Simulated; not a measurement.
C₃H₅ClFN: molecular dynamics (part 1 of 3)

C₃H₅ClFN, SMILES NC(Cl)=CCF, computed with RKS PBE-D4/6-31G.

It belongs to a series of runs on one base structure; here: dynamics from the start. Figures and captions count atoms from 1; the log counts them from 0 in places.

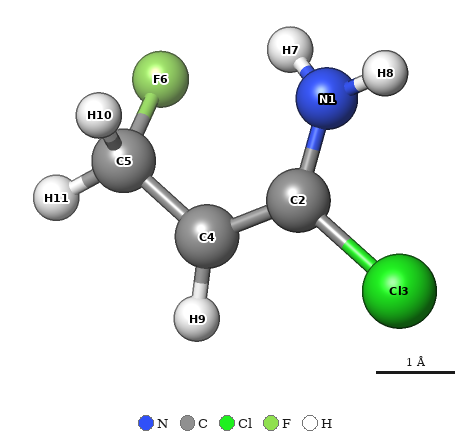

*The structure as given in the input (ball-and-stick view, seen at a tilt; atoms are numbered from 1 in the order of the input).*

Bond lengths as drawn: C–C 1.36 to 1.49 Å, C–Cl 1.84 Å, C–F 1.50 Å, C–H 1.09 to 1.10 Å, C–N 1.36 Å and H–N 1.01 to 1.02 Å.

Input:
```yaml
crystal:
  periodic: [false, false, false]
  atoms:
    - { symbol: "N", position_ang: [0.247194, -1.555823, -0.023214] }
    - { symbol: C, position_ang: [0.190251, -0.540683, 0.887514] }
    - { symbol: Cl, position_ang: [0.422883, -1.079029, 2.633342] }
    - { symbol: C, position_ang: [-0.083744, 0.757006, 0.597258] }
    - { symbol: C, position_ang: [-0.121375, 1.174289, -0.827517] }
    - { symbol: F, position_ang: [-1.092719, 0.343985, -1.616162] }
    - { symbol: H, position_ang: [-0.254941, -1.410912, -0.899249] }
    - { symbol: H, position_ang: [0.702122, -2.437303, 0.179594] }
    - { symbol: H, position_ang: [-0.33761, 1.463172, 1.386092] }
    - { symbol: H, position_ang: [0.83832, 1.009964, -1.34971] }
    - { symbol: H, position_ang: [-0.444982, 2.218434, -0.947347] }
basis:
  gaussian: { orbitals: "6-31G" }
hamiltonian:
  xc: pbe
  dispersion: d4
md:
  timestep: 0.5
  n_steps: 224
  ensemble: nve_milne
  temperature: 700.0
  initial_velocities: maxwell_boltzmann
  seed: 154099
  masses: [{ species: H, mass: 2.014 }]
scf:
  lower_state_search: "off"
```

Machine: 1 thread of Arm Neoverse V2, 24 GiB of memory available, shared host.

Launched with:
```bash
dft run input.yaml --threads 1 --pin off --max-ram 2048MiB --backend cpu --events-out ev --progress --plain --runs-dir out
```

Output:
```
Engine: dft, aarch64-unknown-linux-gnu
Functional definition: PBE
  parameter kappa = 0.804
  parameter beta = 0.06672455060314922
  exchange = pbe_x(kappa = kappa, mu = beta*pi^2/3)
  correlation = pbe_c(beta = beta)
these checks for a lower state are left out or cut short: stability, starts, cluster_reference, orbital_swaps, neighbouring_geometries, increment
972 factors; integrals over basis functions are off by at most 1.9e-4 eV
mean field evaluation 1: about -19897.2436 eV, gradient 5.9e1 eV
mean field evaluation 2: about -19879.4019 eV, gradient 9.9e1 eV
mean field evaluation 4: about -19905.0034 eV, gradient 7.3e0 eV
mean field evaluation 8: about -19905.1328 eV, gradient 3.7e-1 eV
mean field evaluation 16: about -19905.1332 eV, gradient 1.5e-5 eV
mean field -19905.13321490 eV, -731.5001534638 hartree, gradient 3.4e-6 eV, S^2 0.000000; 0 other end points of the search recorded, 0 dependent functions left out
the calculation of the forces begins
reference -19905.13323908 eV, -731.5001543524 hartree; 28, 28 occupied and 40, 40 virtual orbitals, 972 factors
md step     0: t =     0.00 fs  T =   700.0 K  F+E_penalty+E_count = -19905.37182594 eV  E_kin = 0.814338 eV  conserved = -19904.55748794 eV  (16 SCF iters)
these checks for a lower state are left out or cut short: stability, starts, cluster_reference, orbital_swaps, neighbouring_geometries, increment
972 factors; integrals over basis functions are off by at most 1.9e-4 eV
mean field -19905.11927321 eV, -731.4996411160 hartree, gradient 1.9e-6 eV, S^2 0.000000; 0 other end points of the search recorded, 0 dependent functions left out
the calculation of the forces begins
reference -19905.11929743 eV, -731.4996420060 hartree; 28, 28 occupied and 40, 40 virtual orbitals, 972 factors
md step     1: t =     0.50 fs  T =   688.1 K  F+E_penalty+E_count = -19905.35771892 eV  E_kin = 0.800468 eV  conserved = -19904.55725048 eV  (21 SCF iters)
[... from here on the SCF iterations and repeated set-up lines of each step are left out, up to the last step ...]
md step     2: t =     1.00 fs  T =   654.5 K  F+E_penalty+E_count = -19905.31887140 eV  E_kin = 0.761355 eV  conserved = -19904.55751689 eV  (21 SCF iters)
md step     3: t =     1.50 fs  T =   605.5 K  F+E_penalty+E_count = -19905.26190098 eV  E_kin = 0.704349 eV  conserved = -19904.55755211 eV  (21 SCF iters)
md step     4: t =     2.00 fs  T =   548.1 K  F+E_penalty+E_count = -19905.19510823 eV  E_kin = 0.637585 eV  conserved = -19904.55752309 eV  (21 SCF iters)
md step     5: t =     2.50 fs  T =   489.5 K  F+E_penalty+E_count = -19905.12694333 eV  E_kin = 0.569424 eV  conserved = -19904.55751895 eV  (21 SCF iters)
md step     6: t =     3.00 fs  T =   436.0 K  F+E_penalty+E_count = -19905.06472098 eV  E_kin = 0.507179 eV  conserved = -19904.55754216 eV  (21 SCF iters)
md step     7: t =     3.50 fs  T =   392.1 K  F+E_penalty+E_count = -19905.01366682 eV  E_kin = 0.456137 eV  conserved = -19904.55752945 eV  (21 SCF iters)
md step     8: t =     4.00 fs  T =   360.1 K  F+E_penalty+E_count = -19904.97645942 eV  E_kin = 0.418931 eV  conserved = -19904.55752870 eV  (21 SCF iters)
md step     9: t =     4.50 fs  T =   340.1 K  F+E_penalty+E_count = -19904.95313077 eV  E_kin = 0.395605 eV  conserved = -19904.55752585 eV  (21 SCF iters)
md step    10: t =     5.00 fs  T =   329.9 K  F+E_penalty+E_count = -19904.94132232 eV  E_kin = 0.383789 eV  conserved = -19904.55753379 eV  (21 SCF iters)
md step    11: t =     5.50 fs  T =   326.1 K  F+E_penalty+E_count = -19904.93689037 eV  E_kin = 0.379354 eV  conserved = -19904.55753605 eV  (21 SCF iters)
md step    12: t =     6.00 fs  T =   324.2 K  F+E_penalty+E_count = -19904.93464311 eV  E_kin = 0.377130 eV  conserved = -19904.55751262 eV  (20 SCF iters)
md step    13: t =     6.50 fs  T =   319.5 K  F+E_penalty+E_count = -19904.92925489 eV  E_kin = 0.371718 eV  conserved = -19904.55753668 eV  (20 SCF iters)
md step    14: t =     7.00 fs  T =   308.5 K  F+E_penalty+E_count = -19904.91639576 eV  E_kin = 0.358854 eV  conserved = -19904.55754156 eV  (20 SCF iters)
md step    15: t =     7.50 fs  T =   289.2 K  F+E_penalty+E_count = -19904.89392728 eV  E_kin = 0.336415 eV  conserved = -19904.55751192 eV  (20 SCF iters)
md step    16: t =     8.00 fs  T =   262.6 K  F+E_penalty+E_count = -19904.86298836 eV  E_kin = 0.305444 eV  conserved = -19904.55754437 eV  (20 SCF iters)
md step    17: t =     8.50 fs  T =   232.8 K  F+E_penalty+E_count = -19904.82842276 eV  E_kin = 0.270870 eV  conserved = -19904.55755314 eV  (20 SCF iters)
md step    18: t =     9.00 fs  T =   206.7 K  F+E_penalty+E_count = -19904.79794742 eV  E_kin = 0.240414 eV  conserved = -19904.55753355 eV  (20 SCF iters)
md step    19: t =     9.50 fs  T =   191.1 K  F+E_penalty+E_count = -19904.77988665 eV  E_kin = 0.222329 eV  conserved = -19904.55755762 eV  (20 SCF iters)
md step    20: t =    10.00 fs  T =   191.3 K  F+E_penalty+E_count = -19904.78007163 eV  E_kin = 0.222511 eV  conserved = -19904.55756049 eV  (20 SCF iters)
md step    21: t =    10.50 fs  T =   208.0 K  F+E_penalty+E_count = -19904.79947892 eV  E_kin = 0.241928 eV  conserved = -19904.55755059 eV  (20 SCF iters)
md step    22: t =    11.00 fs  T =   237.6 K  F+E_penalty+E_count = -19904.83393284 eV  E_kin = 0.276387 eV  conserved = -19904.55754596 eV  (21 SCF iters)
md step    23: t =    11.50 fs  T =   273.7 K  F+E_penalty+E_count = -19904.87593009 eV  E_kin = 0.318392 eV  conserved = -19904.55753814 eV  (21 SCF iters)
md step    24: t =    12.00 fs  T =   309.4 K  F+E_penalty+E_count = -19904.91753489 eV  E_kin = 0.359992 eV  conserved = -19904.55754284 eV  (21 SCF iters)
md step    25: t =    12.50 fs  T =   339.7 K  F+E_penalty+E_count = -19904.95275097 eV  E_kin = 0.395229 eV  conserved = -19904.55752247 eV  (21 SCF iters)
md step    26: t =    13.00 fs  T =   361.9 K  F+E_penalty+E_count = -19904.97850254 eV  E_kin = 0.420981 eV  conserved = -19904.55752151 eV  (21 SCF iters)
md step    27: t =    13.50 fs  T =   375.5 K  F+E_penalty+E_count = -19904.99442313 eV  E_kin = 0.436878 eV  conserved = -19904.55754515 eV  (21 SCF iters)
md step    28: t =    14.00 fs  T =   382.0 K  F+E_penalty+E_count = -19905.00196946 eV  E_kin = 0.444448 eV  conserved = -19904.55752103 eV  (21 SCF iters)
md step    29: t =    14.50 fs  T =   383.3 K  F+E_penalty+E_count = -19905.00343932 eV  E_kin = 0.445917 eV  conserved = -19904.55752203 eV  (21 SCF iters)
md step    30: t =    15.00 fs  T =   381.4 K  F+E_penalty+E_count = -19905.00123462 eV  E_kin = 0.443690 eV  conserved = -19904.55754504 eV  (21 SCF iters)
md step    31: t =    15.50 fs  T =   378.1 K  F+E_penalty+E_count = -19904.99741285 eV  E_kin = 0.439890 eV  conserved = -19904.55752334 eV  (21 SCF iters)
md step    32: t =    16.00 fs  T =   374.8 K  F+E_penalty+E_count = -19904.99352444 eV  E_kin = 0.436001 eV  conserved = -19904.55752356 eV  (21 SCF iters)
md step    33: t =    16.50 fs  T =   372.2 K  F+E_penalty+E_count = -19904.99058315 eV  E_kin = 0.433047 eV  conserved = -19904.55753657 eV  (21 SCF iters)
md step    34: t =    17.00 fs  T =   370.9 K  F+E_penalty+E_count = -19904.98904871 eV  E_kin = 0.431521 eV  conserved = -19904.55752800 eV  (21 SCF iters)
md step    35: t =    17.50 fs  T =   370.7 K  F+E_penalty+E_count = -19904.98879667 eV  E_kin = 0.431268 eV  conserved = -19904.55752858 eV  (21 SCF iters)
md step    36: t =    18.00 fs  T =   370.9 K  F+E_penalty+E_count = -19904.98897246 eV  E_kin = 0.431445 eV  conserved = -19904.55752765 eV  (21 SCF iters)
md step    37: t =    18.50 fs  T =   369.9 K  F+E_penalty+E_count = -19904.98787820 eV  E_kin = 0.430343 eV  conserved = -19904.55753563 eV  (21 SCF iters)
md step    38: t =    19.00 fs  T =   365.8 K  F+E_penalty+E_count = -19904.98312665 eV  E_kin = 0.425592 eV  conserved = -19904.55753507 eV  (21 SCF iters)
md step    39: t =    19.50 fs  T =   356.4 K  F+E_penalty+E_count = -19904.97215364 eV  E_kin = 0.414632 eV  conserved = -19904.55752135 eV  (21 SCF iters)
md step    40: t =    20.00 fs  T =   340.1 K  F+E_penalty+E_count = -19904.95319730 eV  E_kin = 0.395655 eV  conserved = -19904.55754249 eV  (21 SCF iters)
md step    41: t =    20.50 fs  T =   317.2 K  F+E_penalty+E_count = -19904.92650671 eV  E_kin = 0.368964 eV  conserved = -19904.55754317 eV  (21 SCF iters)
md step    42: t =    21.00 fs  T =   290.2 K  F+E_penalty+E_count = -19904.89515111 eV  E_kin = 0.337623 eV  conserved = -19904.55752821 eV  (21 SCF iters)
md step    43: t =    21.50 fs  T =   264.1 K  F+E_penalty+E_count = -19904.86477920 eV  E_kin = 0.307224 eV  conserved = -19904.55755499 eV  (21 SCF iters)
md step    44: t =    22.00 fs  T =   244.4 K  F+E_penalty+E_count = -19904.84191803 eV  E_kin = 0.284361 eV  conserved = -19904.55755660 eV  (21 SCF iters)
md step    45: t =    22.50 fs  T =   235.3 K  F+E_penalty+E_count = -19904.83132212 eV  E_kin = 0.273777 eV  conserved = -19904.55754487 eV  (21 SCF iters)
md step    46: t =    23.00 fs  T =   237.4 K  F+E_penalty+E_count = -19904.83373193 eV  E_kin = 0.276177 eV  conserved = -19904.55755531 eV  (21 SCF iters)
md step    47: t =    23.50 fs  T =   247.4 K  F+E_penalty+E_count = -19904.84539676 eV  E_kin = 0.287847 eV  conserved = -19904.55754955 eV  (21 SCF iters)
md step    48: t =    24.00 fs  T =   259.8 K  F+E_penalty+E_count = -19904.85978668 eV  E_kin = 0.302247 eV  conserved = -19904.55753993 eV  (21 SCF iters)
md step    49: t =    24.50 fs  T =   269.0 K  F+E_penalty+E_count = -19904.87046966 eV  E_kin = 0.312938 eV  conserved = -19904.55753126 eV  (21 SCF iters)
md step    50: t =    25.00 fs  T =   271.7 K  F+E_penalty+E_count = -19904.87359513 eV  E_kin = 0.316065 eV  conserved = -19904.55753016 eV  (21 SCF iters)
md step    51: t =    25.50 fs  T =   267.8 K  F+E_penalty+E_count = -19904.86904535 eV  E_kin = 0.311508 eV  conserved = -19904.55753738 eV  (21 SCF iters)
md step    52: t =    26.00 fs  T =   260.1 K  F+E_penalty+E_count = -19904.86007616 eV  E_kin = 0.302551 eV  conserved = -19904.55752533 eV  (21 SCF iters)
md step    53: t =    26.50 fs  T =   253.1 K  F+E_penalty+E_count = -19904.85193466 eV  E_kin = 0.294404 eV  conserved = -19904.55753103 eV  (21 SCF iters)
md step    54: t =    27.00 fs  T =   251.5 K  F+E_penalty+E_count = -19904.85013006 eV  E_kin = 0.292585 eV  conserved = -19904.55754467 eV  (21 SCF iters)
md step    55: t =    27.50 fs  T =   259.0 K  F+E_penalty+E_count = -19904.85884413 eV  E_kin = 0.301316 eV  conserved = -19904.55752859 eV  (21 SCF iters)
md step    56: t =    28.00 fs  T =   277.1 K  F+E_penalty+E_count = -19904.87986677 eV  E_kin = 0.322335 eV  conserved = -19904.55753188 eV  (21 SCF iters)
md step    57: t =    28.50 fs  T =   304.9 K  F+E_penalty+E_count = -19904.91224221 eV  E_kin = 0.354701 eV  conserved = -19904.55754145 eV  (21 SCF iters)
md step    58: t =    29.00 fs  T =   339.6 K  F+E_penalty+E_count = -19904.95262076 eV  E_kin = 0.395093 eV  conserved = -19904.55752783 eV  (21 SCF iters)
md step    59: t =    29.50 fs  T =   377.0 K  F+E_penalty+E_count = -19904.99614748 eV  E_kin = 0.438619 eV  conserved = -19904.55752829 eV  (20 SCF iters)
md step    60: t =    30.00 fs  T =   412.6 K  F+E_penalty+E_count = -19905.03752551 eV  E_kin = 0.479993 eV  conserved = -19904.55753255 eV  (21 SCF iters)
md step    61: t =    30.50 fs  T =   442.2 K  F+E_penalty+E_count = -19905.07195734 eV  E_kin = 0.514428 eV  conserved = -19904.55752963 eV  (21 SCF iters)
md step    62: t =    31.00 fs  T =   462.7 K  F+E_penalty+E_count = -19905.09579280 eV  E_kin = 0.538264 eV  conserved = -19904.55752878 eV  (21 SCF iters)
md step    63: t =    31.50 fs  T =   472.2 K  F+E_penalty+E_count = -19905.10682145 eV  E_kin = 0.549294 eV  conserved = -19904.55752741 eV  (21 SCF iters)
md step    64: t =    32.00 fs  T =   470.1 K  F+E_penalty+E_count = -19905.10439156 eV  E_kin = 0.546855 eV  conserved = -19904.55753614 eV  (21 SCF iters)
md step    65: t =    32.50 fs  T =   457.3 K  F+E_penalty+E_count = -19905.08954807 eV  E_kin = 0.532013 eV  conserved = -19904.55753501 eV  (21 SCF iters)
md step    66: t =    33.00 fs  T =   436.4 K  F+E_penalty+E_count = -19905.06518246 eV  E_kin = 0.507652 eV  conserved = -19904.55753025 eV  (21 SCF iters)
md step    67: t =    33.50 fs  T =   411.3 K  F+E_penalty+E_count = -19905.03603818 eV  E_kin = 0.478491 eV  conserved = -19904.55754699 eV  (21 SCF iters)
md step    68: t =    34.00 fs  T =   387.3 K  F+E_penalty+E_count = -19905.00816210 eV  E_kin = 0.450615 eV  conserved = -19904.55754720 eV  (21 SCF iters)
md step    69: t =    34.50 fs  T =   369.6 K  F+E_penalty+E_count = -19904.98750830 eV  E_kin = 0.429967 eV  conserved = -19904.55754174 eV  (21 SCF iters)
md step    70: t =    35.00 fs  T =   361.4 K  F+E_penalty+E_count = -19904.97796740 eV  E_kin = 0.420414 eV  conserved = -19904.55755315 eV  (21 SCF iters)
md step    71: t =    35.50 fs  T =   362.9 K  F+E_penalty+E_count = -19904.97968025 eV  E_kin = 0.422130 eV  conserved = -19904.55755025 eV  (21 SCF iters)
md step    72: t =    36.00 fs  T =   370.6 K  F+E_penalty+E_count = -19904.98869587 eV  E_kin = 0.431154 eV  conserved = -19904.55754147 eV  (21 SCF iters)
md step    73: t =    36.50 fs  T =   378.9 K  F+E_penalty+E_count = -19904.99832422 eV  E_kin = 0.440787 eV  conserved = -19904.55753766 eV  (21 SCF iters)
md step    74: t =    37.00 fs  T =   381.7 K  F+E_penalty+E_count = -19905.00155098 eV  E_kin = 0.444016 eV  conserved = -19904.55753453 eV  (21 SCF iters)
md step    75: t =    37.50 fs  T =   374.7 K  F+E_penalty+E_count = -19904.99341451 eV  E_kin = 0.435883 eV  conserved = -19904.55753110 eV  (21 SCF iters)
md step    76: t =    38.00 fs  T =   356.6 K  F+E_penalty+E_count = -19904.97240199 eV  E_kin = 0.414876 eV  conserved = -19904.55752563 eV  (21 SCF iters)
md step    77: t =    38.50 fs  T =   329.3 K  F+E_penalty+E_count = -19904.94062230 eV  E_kin = 0.383091 eV  conserved = -19904.55753088 eV  (21 SCF iters)
md step    78: t =    39.00 fs  T =   297.0 K  F+E_penalty+E_count = -19904.90300704 eV  E_kin = 0.345473 eV  conserved = -19904.55753419 eV  (21 SCF iters)
md step    79: t =    39.50 fs  T =   265.1 K  F+E_penalty+E_count = -19904.86594575 eV  E_kin = 0.308414 eV  conserved = -19904.55753200 eV  (21 SCF iters)
md step    80: t =    40.00 fs  T =   239.2 K  F+E_penalty+E_count = -19904.83577631 eV  E_kin = 0.278241 eV  conserved = -19904.55753544 eV  (21 SCF iters)
md step    81: t =    40.50 fs  T =   223.4 K  F+E_penalty+E_count = -19904.81745250 eV  E_kin = 0.259917 eV  conserved = -19904.55753553 eV  (21 SCF iters)
md step    82: t =    41.00 fs  T =   220.2 K  F+E_penalty+E_count = -19904.81368211 eV  E_kin = 0.256145 eV  conserved = -19904.55753711 eV  (21 SCF iters)
md step    83: t =    41.50 fs  T =   229.6 K  F+E_penalty+E_count = -19904.82467683 eV  E_kin = 0.267143 eV  conserved = -19904.55753389 eV  (21 SCF iters)
md step    84: t =    42.00 fs  T =   250.0 K  F+E_penalty+E_count = -19904.84842045 eV  E_kin = 0.290890 eV  conserved = -19904.55753037 eV  (21 SCF iters)
md step    85: t =    42.50 fs  T =   278.3 K  F+E_penalty+E_count = -19904.88126602 eV  E_kin = 0.323729 eV  conserved = -19904.55753671 eV  (21 SCF iters)
md step    86: t =    43.00 fs  T =   310.4 K  F+E_penalty+E_count = -19904.91859548 eV  E_kin = 0.361065 eV  conserved = -19904.55753069 eV  (21 SCF iters)
md step    87: t =    43.50 fs  T =   342.0 K  F+E_penalty+E_count = -19904.95541247 eV  E_kin = 0.397884 eV  conserved = -19904.55752822 eV  (21 SCF iters)
md step    88: t =    44.00 fs  T =   369.1 K  F+E_penalty+E_count = -19904.98695391 eV  E_kin = 0.429417 eV  conserved = -19904.55753647 eV  (21 SCF iters)
md step    89: t =    44.50 fs  T =   388.4 K  F+E_penalty+E_count = -19905.00942012 eV  E_kin = 0.451889 eV  conserved = -19904.55753114 eV  (21 SCF iters)
md step    90: t =    45.00 fs  T =   398.3 K  F+E_penalty+E_count = -19905.02087828 eV  E_kin = 0.463346 eV  conserved = -19904.55753179 eV  (21 SCF iters)
md step    91: t =    45.50 fs  T =   399.3 K  F+E_penalty+E_count = -19905.02211848 eV  E_kin = 0.464579 eV  conserved = -19904.55753902 eV  (21 SCF iters)
md step    92: t =    46.00 fs  T =   394.9 K  F+E_penalty+E_count = -19905.01698598 eV  E_kin = 0.459446 eV  conserved = -19904.55753986 eV  (21 SCF iters)
md step    93: t =    46.50 fs  T =   390.4 K  F+E_penalty+E_count = -19905.01168808 eV  E_kin = 0.454144 eV  conserved = -19904.55754428 eV  (21 SCF iters)
md step    94: t =    47.00 fs  T =   391.4 K  F+E_penalty+E_count = -19905.01285133 eV  E_kin = 0.455305 eV  conserved = -19904.55754676 eV  (21 SCF iters)
md step    95: t =    47.50 fs  T =   401.7 K  F+E_penalty+E_count = -19905.02486770 eV  E_kin = 0.467317 eV  conserved = -19904.55755041 eV  (21 SCF iters)
md step    96: t =    48.00 fs  T =   421.4 K  F+E_penalty+E_count = -19905.04775150 eV  E_kin = 0.490202 eV  conserved = -19904.55754965 eV  (21 SCF iters)
md step    97: t =    48.50 fs  T =   446.2 K  F+E_penalty+E_count = -19905.07666539 eV  E_kin = 0.519125 eV  conserved = -19904.55754042 eV  (21 SCF iters)
md step    98: t =    49.00 fs  T =   469.3 K  F+E_penalty+E_count = -19905.10348178 eV  E_kin = 0.545941 eV  conserved = -19904.55754089 eV  (21 SCF iters)
md step    99: t =    49.50 fs  T =   483.1 K  F+E_penalty+E_count = -19905.11959815 eV  E_kin = 0.562064 eV  conserved = -19904.55753365 eV  (21 SCF iters)
md step   100: t =    50.00 fs  T =   482.4 K  F+E_penalty+E_count = -19905.11868933 eV  E_kin = 0.561164 eV  conserved = -19904.55752522 eV  (21 SCF iters)
md step   101: t =    50.50 fs  T =   465.0 K  F+E_penalty+E_count = -19905.09843213 eV  E_kin = 0.540901 eV  conserved = -19904.55753106 eV  (21 SCF iters)
md step   102: t =    51.00 fs  T =   432.7 K  F+E_penalty+E_count = -19905.06086585 eV  E_kin = 0.503338 eV  conserved = -19904.55752757 eV  (21 SCF iters)
md step   103: t =    51.50 fs  T =   390.3 K  F+E_penalty+E_count = -19905.01162065 eV  E_kin = 0.454089 eV  conserved = -19904.55753138 eV  (21 SCF iters)
md step   104: t =    52.00 fs  T =   344.6 K  F+E_penalty+E_count = -19904.95842588 eV  E_kin = 0.400891 eV  conserved = -19904.55753526 eV  (21 SCF iters)
md step   105: t =    52.50 fs  T =   302.4 K  F+E_penalty+E_count = -19904.90927922 eV  E_kin = 0.351749 eV  conserved = -19904.55752991 eV  (21 SCF iters)
md step   106: t =    53.00 fs  T =   269.2 K  F+E_penalty+E_count = -19904.87072696 eV  E_kin = 0.313185 eV  conserved = -19904.55754183 eV  (21 SCF iters)
md step   107: t =    53.50 fs  T =   248.5 K  F+E_penalty+E_count = -19904.84663245 eV  E_kin = 0.289097 eV  conserved = -19904.55753539 eV  (21 SCF iters)
md step   108: t =    54.00 fs  T =   240.8 K  F+E_penalty+E_count = -19904.83765614 eV  E_kin = 0.280129 eV  conserved = -19904.55752667 eV  (21 SCF iters)
md step   109: t =    54.50 fs  T =   244.1 K  F+E_penalty+E_count = -19904.84154804 eV  E_kin = 0.284005 eV  conserved = -19904.55754337 eV  (21 SCF iters)
md step   110: t =    55.00 fs  T =   254.8 K  F+E_penalty+E_count = -19904.85400534 eV  E_kin = 0.296476 eV  conserved = -19904.55752922 eV  (21 SCF iters)
md step   111: t =    55.50 fs  T =   268.4 K  F+E_penalty+E_count = -19904.86976700 eV  E_kin = 0.312245 eV  conserved = -19904.55752244 eV  (21 SCF iters)
md step   112: t =    56.00 fs  T =   280.4 K  F+E_penalty+E_count = -19904.88370746 eV  E_kin = 0.326168 eV  conserved = -19904.55753912 eV  (21 SCF iters)
```

Timing: the PBE-D4/6-31G dynamics run behind this (11 atoms in its input) took 9.4 min of wall time on one thread of Arm Neoverse V2. The machine was shared with other jobs. The program was a development build.
